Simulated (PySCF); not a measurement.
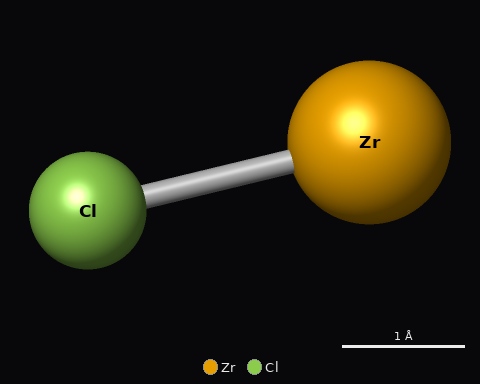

A diatomic species, drawn at its M06/def2-TZVPPD (UKS) bond length. Charge −1, triplet. Singly occupied orbitals: δ↑↑. Program: PySCF 2.14.0; Zr def2-TZVPPD with ECP28, Cl def2-TZVPPD; scalar-relativistic core potentials.

Give the equilibrium distance, the harmonic wavenumber and the dissociation energy to ground-configuration atoms with BLYP/def2-TZVPPD (UKS); HF/def2-TZVPPD (ROHF); M06/def2-TZVPPD (UKS); PBE0/def2-TZVPPD (UKS); TPSSh/def2-TZVPPD (UKS); r2SCAN/def2-TZVPPD (UKS); wB97M-V/def2-TZVPPD (UKS).

The species is ZrCl⁻.

```json
{"level": "BLYP/def2-TZVPPD (UKS)", "r_e (Å)": "2.444", "ω_e (cm⁻¹)": "299", "D_e (eV)": "1.92"}
{"level": "HF/def2-TZVPPD (ROHF)", "r_e (Å)": "2.519", "ω_e (cm⁻¹)": "287", "D_e (eV)": "1.34"}
{"level": "M06/def2-TZVPPD (UKS)", "r_e (Å)": "2.407", "ω_e (cm⁻¹)": "328", "D_e (eV)": "2.20"}
{"level": "PBE0/def2-TZVPPD (UKS)", "r_e (Å)": "2.419", "ω_e (cm⁻¹)": "314", "D_e (eV)": "2.29"}
{"level": "TPSSh/def2-TZVPPD (UKS)", "r_e (Å)": "2.425", "ω_e (cm⁻¹)": "315", "D_e (eV)": "2.26"}
{"level": "r2SCAN/def2-TZVPPD (UKS)", "r_e (Å)": "2.425", "ω_e (cm⁻¹)": "315", "D_e (eV)": "2.48"}
{"level": "wB97M-V/def2-TZVPPD (UKS)", "r_e (Å)": "2.443", "ω_e (cm⁻¹)": "306", "D_e (eV)": "2.01"}
```

The determinant isn't a pure spin state (⟨S²⟩ up to 2.57).
